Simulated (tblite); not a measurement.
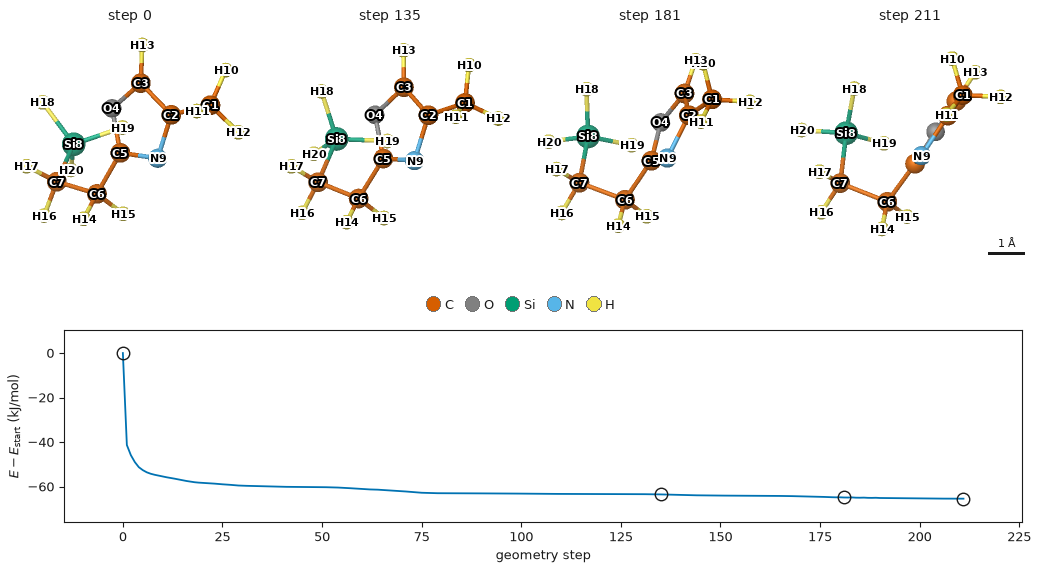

Frames of a relaxation of C6H11NOSi, marked on the history of the run. Style: ball-and-stick. Shown from a free direction.

These are results of GFN2-xTB geometry optimisation, gas phase in tblite 0.8.0, not measurements. 

What happens along the run?

The largest move after the best rigid fit is that of H13, 2.12 Å. By element the largest moves are H 2.12 Å, O 1.66 Å, C 1.36 Å, Si 0.53 Å, N 0.52 Å. Near-neighbour distances that change, for instance: C5–N9 1.359 → 1.294 Å, C3–O4 1.302 → 1.356 Å, C7–Si8 1.861 → 1.908 Å, C1–H11 1.131 → 1.086 Å. Among the angles between lasting bonds that change: O4–C5–C6 130.4° → 119.1°, O4–C3–H13 128.9° → 118.2°, C2–C3–H13 125.0° → 133.6°. Among other motions, torsion angles change about C1–C2 by about 80°, C5–C6 by about 75°, C7–Si8 by about 45°. After 211 geometry steps the energy has fallen by 65.4 kJ/mol. The run took 1.4 s on 1 thread of Arm Neoverse V2, on a shared host. From step 0 to 135: H18 moves most (0.80 Å), energy −63.5 kJ/mol. From step 135 to 181: H13 moves most (1.16 Å), energy −1.38 kJ/mol. From step 181 to 211: H13 moves most (0.62 Å), energy −0.54 kJ/mol.
